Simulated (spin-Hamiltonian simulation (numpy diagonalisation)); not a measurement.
# Angular dependence of the EPR lines of Cu²⁺

Each point is a computed resonance of Cu²⁺ in a compressed octahedron at 9.5 GHz for one direction of the field in the xy plane. Spin S = 1/2; g⊥ = 2.1861 and g∥ = 2.0152; A(⁶³Cu) = 40.1, 52.2 and 273 MHz along x, y and z.

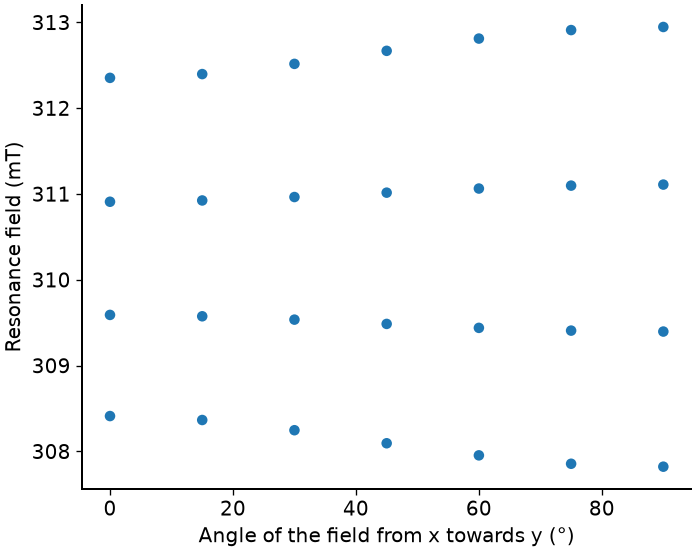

The ⁶³Cu nucleus, with spin 3/2, splits the resonance into four. With the field along x the lines run from 308.4 to 312.4 mT, so |A| = g μ_B ΔB/h = 40.2 MHz for a mean step of 1.31 mT. With the field along y the lines run from 307.8 to 312.9 mT, so |A| = g μ_B ΔB/h = 52.3 MHz for a mean step of 1.71 mT.
